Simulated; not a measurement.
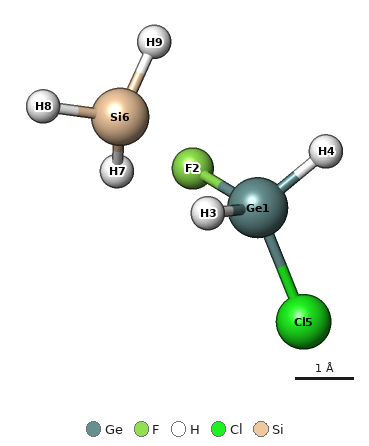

The input geometry (ball-and-stick view, seen at a tilt; atoms are numbered from 1 in the order of the input). Sticks mark near contacts. Bond lengths as drawn: Cl–Ge 2.18 Å, F–Ge 1.92 Å, Ge–H 1.54 Å and H–Si 1.49 Å.

**GeSiH$_{5}$ClF: molecular dynamics (part 1 of 3)**

The run: molecular dynamics of GeSiH$_{5}$ClF, multiplicity 2. Method and program: UKS B3LYP/def2-SVP.

It belongs to a series of runs on one base structure; here: dynamics from the highest image of the converged band. Figures and captions count atoms from 1; the log counts them from 0 in places.

## Input file
```yaml
crystal:
  periodic: [false, false, false]
  atoms:
    - { symbol: Ge, position_ang: [-0.017236, -0.030631, -0.077462] }
    - { symbol: F, position_ang: [-0.051637, -0.08357, 1.845579] }
    - { symbol: H, position_ang: [1.467178, -0.041632, -0.503447] }
    - { symbol: H, position_ang: [-0.767405, 1.248927, -0.507581] }
    - { symbol: Cl, position_ang: [-1.005564, -1.745172, -0.998371] }
    - { symbol: Si, position_ang: [0.00859, 0.017993, 3.950719] }
    - { symbol: H, position_ang: [-0.749258, -1.164596, 4.437063] }
    - { symbol: H, position_ang: [1.434452, -0.038155, 4.373039] }
    - { symbol: H, position_ang: [-0.63312, 1.290136, 4.380961] }
magnetization:
  spin_polarized: true
  initial_magnetization: 1
basis:
  gaussian: { orbitals: def2-SVP }
hamiltonian:
  xc: b3lyp
md:
  timestep: 0.5
  n_steps: 200
  ensemble: nve
  temperature: 300.0
  initial_velocities: maxwell_boltzmann
  seed: 8857
```

Launch command:
```bash
dft run input.yaml --threads 4 --pin off --max-ram 5120MiB --backend cpu --events-out ev --progress --plain --runs-dir out
```

## Output
```
Engine: dft, aarch64-unknown-linux-gnu
Functional definition: B3LYP
  parameter a0 = 0.2
  parameter ax = 0.72
  parameter ac = 0.81
  exchange = (1 - a0 - ax)*slater_x + ax*b88_x + a0*exact_x
  correlation = (1 - ac)*vwn_rpa_c + ac*lyp_c
1103 factors; integrals over basis functions are off by at most 3.5e-4 eV
mean field evaluation 1: about -79701.1210 eV, gradient 2.3e1 eV
mean field evaluation 2: about -79697.9970 eV, gradient 4.0e1 eV
mean field evaluation 4: about -79702.9424 eV, gradient 1.8e0 eV
mean field evaluation 8: about -79702.9584 eV, gradient 1.3e-1 eV
mean field evaluation 16: about -79702.9586 eV, gradient 6.9e-5 eV
mean field -79702.95860121 eV, -2929.0297039888 hartree, gradient 6.9e-5 eV, S^2 0.753026; 0 other end points of the search recorded, 0 dependent functions left out
the calculation of the forces begins
reference -79702.95890007 eV, -2929.0297149718 hartree; 39, 38 occupied and 68, 69 virtual orbitals, 1103 factors
md step     0: t =     0.00 fs  T =   300.0 K  F+E_penalty+E_count = -79702.95860121 eV  E_kin = 0.271446 eV  conserved = -79702.68715521 eV  (30 SCF iters)
these checks for a lower state are left out or cut short: starts, cluster_reference, orbital_swaps, neighbouring_geometries, increment
1103 factors; integrals over basis functions are off by at most 3.5e-4 eV
mean field -79702.95645660 eV, -2929.0296251757 hartree, gradient 2.3e-5 eV, S^2 0.753018; 0 other end points of the search recorded, 0 dependent functions left out
the calculation of the forces begins
reference -79702.95675561 eV, -2929.0296361644 hartree; 39, 38 occupied and 68, 69 virtual orbitals, 1103 factors
md step     1: t =     0.50 fs  T =   297.6 K  F+E_penalty+E_count = -79702.95645660 eV  E_kin = 0.269315 eV  conserved = -79702.68714200 eV  (28 SCF iters)
[... from here on the SCF iterations and repeated set-up lines of each step are left out, up to the last step ...]
md step     2: t =     1.00 fs  T =   290.9 K  F+E_penalty+E_count = -79702.95028427 eV  E_kin = 0.263195 eV  conserved = -79702.68708952 eV  (28 SCF iters)
md step     3: t =     1.50 fs  T =   280.6 K  F+E_penalty+E_count = -79702.94093637 eV  E_kin = 0.253932 eV  conserved = -79702.68700463 eV  (28 SCF iters)
md step     4: t =     2.00 fs  T =   268.4 K  F+E_penalty+E_count = -79702.92976671 eV  E_kin = 0.242865 eV  conserved = -79702.68690220 eV  (28 SCF iters)
md step     5: t =     2.50 fs  T =   256.0 K  F+E_penalty+E_count = -79702.91839657 eV  E_kin = 0.231594 eV  conserved = -79702.68680265 eV  (28 SCF iters)
md step     6: t =     3.00 fs  T =   245.0 K  F+E_penalty+E_count = -79702.90839744 eV  E_kin = 0.221671 eV  conserved = -79702.68672664 eV  (28 SCF iters)
md step     7: t =     3.50 fs  T =   236.8 K  F+E_penalty+E_count = -79702.90096650 eV  E_kin = 0.214276 eV  conserved = -79702.68669056 eV  (28 SCF iters)
md step     8: t =     4.00 fs  T =   232.1 K  F+E_penalty+E_count = -79702.89667844 eV  E_kin = 0.209978 eV  conserved = -79702.68670065 eV  (29 SCF iters)
md step     9: t =     4.50 fs  T =   230.6 K  F+E_penalty+E_count = -79702.89538856 eV  E_kin = 0.208638 eV  conserved = -79702.68675047 eV  (28 SCF iters)
md step    10: t =     5.00 fs  T =   231.5 K  F+E_penalty+E_count = -79702.89631670 eV  E_kin = 0.209490 eV  conserved = -79702.68682652 eV  (28 SCF iters)
md step    11: t =     5.50 fs  T =   233.6 K  F+E_penalty+E_count = -79702.89826973 eV  E_kin = 0.211361 eV  conserved = -79702.68690881 eV  (28 SCF iters)
md step    12: t =     6.00 fs  T =   235.4 K  F+E_penalty+E_count = -79702.89994481 eV  E_kin = 0.212966 eV  conserved = -79702.68697900 eV  (28 SCF iters)
md step    13: t =     6.50 fs  T =   235.6 K  F+E_penalty+E_count = -79702.90021855 eV  E_kin = 0.213195 eV  conserved = -79702.68702333 eV  (28 SCF iters)
md step    14: t =     7.00 fs  T =   233.6 K  F+E_penalty+E_count = -79702.89836267 eV  E_kin = 0.211327 eV  conserved = -79702.68703537 eV  (28 SCF iters)
md step    15: t =     7.50 fs  T =   228.9 K  F+E_penalty+E_count = -79702.89415130 eV  E_kin = 0.207136 eV  conserved = -79702.68701536 eV  (28 SCF iters)
md step    16: t =     8.00 fs  T =   222.0 K  F+E_penalty+E_count = -79702.88786421 eV  E_kin = 0.200895 eV  conserved = -79702.68696967 eV  (28 SCF iters)
md step    17: t =     8.50 fs  T =   213.6 K  F+E_penalty+E_count = -79702.88020414 eV  E_kin = 0.193299 eV  conserved = -79702.68690560 eV  (28 SCF iters)
md step    18: t =     9.00 fs  T =   204.8 K  F+E_penalty+E_count = -79702.87216993 eV  E_kin = 0.185337 eV  conserved = -79702.68683336 eV  (28 SCF iters)
md step    19: t =     9.50 fs  T =   196.9 K  F+E_penalty+E_count = -79702.86490082 eV  E_kin = 0.178139 eV  conserved = -79702.68676198 eV  (28 SCF iters)
md step    20: t =    10.00 fs  T =   191.0 K  F+E_penalty+E_count = -79702.85952528 eV  E_kin = 0.172825 eV  conserved = -79702.68670067 eV  (28 SCF iters)
md step    21: t =    10.50 fs  T =   188.3 K  F+E_penalty+E_count = -79702.85702037 eV  E_kin = 0.170364 eV  conserved = -79702.68665629 eV  (32 SCF iters)
md step    22: t =    11.00 fs  T =   189.5 K  F+E_penalty+E_count = -79702.85809859 eV  E_kin = 0.171465 eV  conserved = -79702.68663407 eV  (29 SCF iters)
md step    23: t =    11.50 fs  T =   195.1 K  F+E_penalty+E_count = -79702.86312400 eV  E_kin = 0.176488 eV  conserved = -79702.68663620 eV  (29 SCF iters)
md step    24: t =    12.00 fs  T =   204.9 K  F+E_penalty+E_count = -79702.87206810 eV  E_kin = 0.185405 eV  conserved = -79702.68666340 eV  (29 SCF iters)
md step    25: t =    12.50 fs  T =   218.6 K  F+E_penalty+E_count = -79702.88450340 eV  E_kin = 0.197790 eV  conserved = -79702.68671344 eV  (30 SCF iters)
md step    26: t =    13.00 fs  T =   235.3 K  F+E_penalty+E_count = -79702.89964223 eV  E_kin = 0.212861 eV  conserved = -79702.68678149 eV  (30 SCF iters)
md step    27: t =    13.50 fs  T =   253.7 K  F+E_penalty+E_count = -79702.91641840 eV  E_kin = 0.229558 eV  conserved = -79702.68686009 eV  (29 SCF iters)
md step    28: t =    14.00 fs  T =   272.6 K  F+E_penalty+E_count = -79702.93360892 eV  E_kin = 0.246670 eV  conserved = -79702.68693893 eV  (29 SCF iters)
md step    29: t =    14.50 fs  T =   290.6 K  F+E_penalty+E_count = -79702.94999072 eV  E_kin = 0.262983 eV  conserved = -79702.68700732 eV  (29 SCF iters)
md step    30: t =    15.00 fs  T =   306.6 K  F+E_penalty+E_count = -79702.96451281 eV  E_kin = 0.277458 eV  conserved = -79702.68705438 eV  (28 SCF iters)
md step    31: t =    15.50 fs  T =   319.8 K  F+E_penalty+E_count = -79702.97646748 eV  E_kin = 0.289395 eV  conserved = -79702.68707227 eV  (29 SCF iters)
md step    32: t =    16.00 fs  T =   330.0 K  F+E_penalty+E_count = -79702.98562289 eV  E_kin = 0.298568 eV  conserved = -79702.68705529 eV  (29 SCF iters)
md step    33: t =    16.50 fs  T =   337.4 K  F+E_penalty+E_count = -79702.99229374 eV  E_kin = 0.305288 eV  conserved = -79702.68700538 eV  (29 SCF iters)
md step    34: t =    17.00 fs  T =   343.0 K  F+E_penalty+E_count = -79702.99730800 eV  E_kin = 0.310376 eV  conserved = -79702.68693195 eV  (29 SCF iters)
md step    35: t =    17.50 fs  T =   348.1 K  F+E_penalty+E_count = -79703.00185890 eV  E_kin = 0.315009 eV  conserved = -79702.68684985 eV  (29 SCF iters)
md step    36: t =    18.00 fs  T =   354.2 K  F+E_penalty+E_count = -79703.00725988 eV  E_kin = 0.320481 eV  conserved = -79702.68677894 eV  (29 SCF iters)
md step    37: t =    18.50 fs  T =   362.4 K  F+E_penalty+E_count = -79703.01464214 eV  E_kin = 0.327905 eV  conserved = -79702.68673706 eV  (29 SCF iters)
md step    38: t =    19.00 fs  T =   373.5 K  F+E_penalty+E_count = -79703.02467756 eV  E_kin = 0.337942 eV  conserved = -79702.68673579 eV  (29 SCF iters)
md step    39: t =    19.50 fs  T =   387.5 K  F+E_penalty+E_count = -79703.03740066 eV  E_kin = 0.350624 eV  conserved = -79702.68677682 eV  (29 SCF iters)
md step    40: t =    20.00 fs  T =   403.8 K  F+E_penalty+E_count = -79703.05218322 eV  E_kin = 0.365332 eV  conserved = -79702.68685138 eV  (29 SCF iters)
md step    41: t =    20.50 fs  T =   421.0 K  F+E_penalty+E_count = -79703.06786728 eV  E_kin = 0.380924 eV  conserved = -79702.68694354 eV  (28 SCF iters)
md step    42: t =    21.00 fs  T =   437.6 K  F+E_penalty+E_count = -79703.08301234 eV  E_kin = 0.395978 eV  conserved = -79702.68703401 eV  (29 SCF iters)
md step    43: t =    21.50 fs  T =   452.1 K  F+E_penalty+E_count = -79703.09618897 eV  E_kin = 0.409082 eV  conserved = -79702.68710711 eV  (29 SCF iters)
md step    44: t =    22.00 fs  T =   463.2 K  F+E_penalty+E_count = -79703.10623746 eV  E_kin = 0.419086 eV  conserved = -79702.68715099 eV  (30 SCF iters)
md step    45: t =    22.50 fs  T =   470.0 K  F+E_penalty+E_count = -79703.11245028 eV  E_kin = 0.425289 eV  conserved = -79702.68716117 eV  (29 SCF iters)
md step    46: t =    23.00 fs  T =   472.5 K  F+E_penalty+E_count = -79703.11465041 eV  E_kin = 0.427510 eV  conserved = -79702.68714003 eV  (28 SCF iters)
md step    47: t =    23.50 fs  T =   470.9 K  F+E_penalty+E_count = -79703.11317029 eV  E_kin = 0.426079 eV  conserved = -79702.68709168 eV  (28 SCF iters)
md step    48: t =    24.00 fs  T =   466.1 K  F+E_penalty+E_count = -79703.10876727 eV  E_kin = 0.421742 eV  conserved = -79702.68702572 eV  (28 SCF iters)
md step    49: t =    24.50 fs  T =   459.2 K  F+E_penalty+E_count = -79703.10248444 eV  E_kin = 0.415533 eV  conserved = -79702.68695161 eV  (28 SCF iters)
md step    50: t =    25.00 fs  T =   451.6 K  F+E_penalty+E_count = -79703.09549864 eV  E_kin = 0.408619 eV  conserved = -79702.68687960 eV  (28 SCF iters)
md step    51: t =    25.50 fs  T =   444.5 K  F+E_penalty+E_count = -79703.08896499 eV  E_kin = 0.402147 eV  conserved = -79702.68681771 eV  (28 SCF iters)
md step    52: t =    26.00 fs  T =   438.9 K  F+E_penalty+E_count = -79703.08388126 eV  E_kin = 0.397109 eV  conserved = -79702.68677261 eV  (28 SCF iters)
md step    53: t =    26.50 fs  T =   435.7 K  F+E_penalty+E_count = -79703.08097737 eV  E_kin = 0.394228 eV  conserved = -79702.68674915 eV  (28 SCF iters)
md step    54: t =    27.00 fs  T =   435.3 K  F+E_penalty+E_count = -79703.08063875 eV  E_kin = 0.393889 eV  conserved = -79702.68674952 eV  (28 SCF iters)
md step    55: t =    27.50 fs  T =   437.8 K  F+E_penalty+E_count = -79703.08287111 eV  E_kin = 0.396098 eV  conserved = -79702.68677328 eV  (28 SCF iters)
md step    56: t =    28.00 fs  T =   442.6 K  F+E_penalty+E_count = -79703.08730884 eV  E_kin = 0.400492 eV  conserved = -79702.68681705 eV  (28 SCF iters)
md step    57: t =    28.50 fs  T =   449.1 K  F+E_penalty+E_count = -79703.09327034 eV  E_kin = 0.406395 eV  conserved = -79702.68687512 eV  (28 SCF iters)
md step    58: t =    29.00 fs  T =   456.4 K  F+E_penalty+E_count = -79703.09985617 eV  E_kin = 0.412918 eV  conserved = -79702.68693826 eV  (28 SCF iters)
md step    59: t =    29.50 fs  T =   463.2 K  F+E_penalty+E_count = -79703.10608985 eV  E_kin = 0.419094 eV  conserved = -79702.68699630 eV  (28 SCF iters)
md step    60: t =    30.00 fs  T =   468.7 K  F+E_penalty+E_count = -79703.11108325 eV  E_kin = 0.424046 eV  conserved = -79702.68703742 eV  (28 SCF iters)
md step    61: t =    30.50 fs  T =   472.1 K  F+E_penalty+E_count = -79703.11421588 eV  E_kin = 0.427163 eV  conserved = -79702.68705259 eV  (28 SCF iters)
md step    62: t =    31.00 fs  T =   473.3 K  F+E_penalty+E_count = -79703.11528924 eV  E_kin = 0.428255 eV  conserved = -79702.68703426 eV  (27 SCF iters)
md step    63: t =    31.50 fs  T =   472.6 K  F+E_penalty+E_count = -79703.11463296 eV  E_kin = 0.427652 eV  conserved = -79702.68698097 eV  (27 SCF iters)
md step    64: t =    32.00 fs  T =   471.1 K  F+E_penalty+E_count = -79703.11311896 eV  E_kin = 0.426219 eV  conserved = -79702.68689979 eV  (27 SCF iters)
md step    65: t =    32.50 fs  T =   470.0 K  F+E_penalty+E_count = -79703.11205479 eV  E_kin = 0.425251 eV  conserved = -79702.68680351 eV  (27 SCF iters)
md step    66: t =    33.00 fs  T =   471.1 K  F+E_penalty+E_count = -79703.11296451 eV  E_kin = 0.426252 eV  conserved = -79702.68671246 eV  (30 SCF iters)
md step    67: t =    33.50 fs  T =   475.9 K  F+E_penalty+E_count = -79703.11727801 eV  E_kin = 0.430630 eV  conserved = -79702.68664767 eV  (26 SCF iters)
md step    68: t =    34.00 fs  T =   485.6 K  F+E_penalty+E_count = -79703.12600732 eV  E_kin = 0.439382 eV  conserved = -79702.68662555 eV  (27 SCF iters)
md step    69: t =    34.50 fs  T =   500.5 K  F+E_penalty+E_count = -79703.13949460 eV  E_kin = 0.452842 eV  conserved = -79702.68665289 eV  (27 SCF iters)
md step    70: t =    35.00 fs  T =   520.1 K  F+E_penalty+E_count = -79703.15730706 eV  E_kin = 0.470583 eV  conserved = -79702.68672440 eV  (27 SCF iters)
md step    71: t =    35.50 fs  T =   543.2 K  F+E_penalty+E_count = -79703.17831357 eV  E_kin = 0.491487 eV  conserved = -79702.68682609 eV  (27 SCF iters)
md step    72: t =    36.00 fs  T =   568.0 K  F+E_penalty+E_count = -79703.20091268 eV  E_kin = 0.513976 eV  conserved = -79702.68693700 eV  (27 SCF iters)
md step    73: t =    36.50 fs  T =   592.7 K  F+E_penalty+E_count = -79703.22335173 eV  E_kin = 0.536315 eV  conserved = -79702.68703670 eV  (27 SCF iters)
md step    74: t =    37.00 fs  T =   615.5 K  F+E_penalty+E_count = -79703.24404404 eV  E_kin = 0.556935 eV  conserved = -79702.68710927 eV  (26 SCF iters)
md step    75: t =    37.50 fs  T =   635.1 K  F+E_penalty+E_count = -79703.26181621 eV  E_kin = 0.574669 eV  conserved = -79702.68714730 eV  (26 SCF iters)
md step    76: t =    38.00 fs  T =   650.8 K  F+E_penalty+E_count = -79703.27604015 eV  E_kin = 0.588891 eV  conserved = -79702.68714961 eV  (27 SCF iters)
md step    77: t =    38.50 fs  T =   662.6 K  F+E_penalty+E_count = -79703.28665358 eV  E_kin = 0.599532 eV  conserved = -79702.68712178 eV  (27 SCF iters)
md step    78: t =    39.00 fs  T =   670.9 K  F+E_penalty+E_count = -79703.29408177 eV  E_kin = 0.607010 eV  conserved = -79702.68707190 eV  (27 SCF iters)
md step    79: t =    39.50 fs  T =   676.5 K  F+E_penalty+E_count = -79703.29910174 eV  E_kin = 0.612091 eV  conserved = -79702.68701094 eV  (27 SCF iters)
md step    80: t =    40.00 fs  T =   680.5 K  F+E_penalty+E_count = -79703.30267377 eV  E_kin = 0.615724 eV  conserved = -79702.68694934 eV  (27 SCF iters)
md step    81: t =    40.50 fs  T =   684.0 K  F+E_penalty+E_count = -79703.30577480 eV  E_kin = 0.618878 eV  conserved = -79702.68689632 eV  (27 SCF iters)
md step    82: t =    41.00 fs  T =   687.9 K  F+E_penalty+E_count = -79703.30925048 eV  E_kin = 0.622392 eV  conserved = -79702.68685895 eV  (27 SCF iters)
md step    83: t =    41.50 fs  T =   692.8 K  F+E_penalty+E_count = -79703.31370014 eV  E_kin = 0.626858 eV  conserved = -79702.68684174 eV  (27 SCF iters)
md step    84: t =    42.00 fs  T =   699.1 K  F+E_penalty+E_count = -79703.31940142 eV  E_kin = 0.632555 eV  conserved = -79702.68684665 eV  (27 SCF iters)
md step    85: t =    42.50 fs  T =   706.7 K  F+E_penalty+E_count = -79703.32627729 eV  E_kin = 0.639404 eV  conserved = -79702.68687313 eV  (28 SCF iters)
md step    86: t =    43.00 fs  T =   715.0 K  F+E_penalty+E_count = -79703.33390514 eV  E_kin = 0.646987 eV  conserved = -79702.68691797 eV  (28 SCF iters)
md step    87: t =    43.50 fs  T =   723.4 K  F+E_penalty+E_count = -79703.34156697 eV  E_kin = 0.654591 eV  conserved = -79702.68697585 eV  (28 SCF iters)
md step    88: t =    44.00 fs  T =   730.9 K  F+E_penalty+E_count = -79703.34833625 eV  E_kin = 0.661296 eV  conserved = -79702.68703990 eV  (28 SCF iters)
md step    89: t =    44.50 fs  T =   736.2 K  F+E_penalty+E_count = -79703.35319488 eV  E_kin = 0.666095 eV  conserved = -79702.68710022 eV  (30 SCF iters)
```

Time and hardware: the B3LYP/def2-SVP dynamics run behind this (9 atoms in its input) needed 7.6 min of wall time on 4 threads of Arm Neoverse V2, with a peak memory of 0.37 GiB. The host was shared, so the time is rough. The program was a development build.
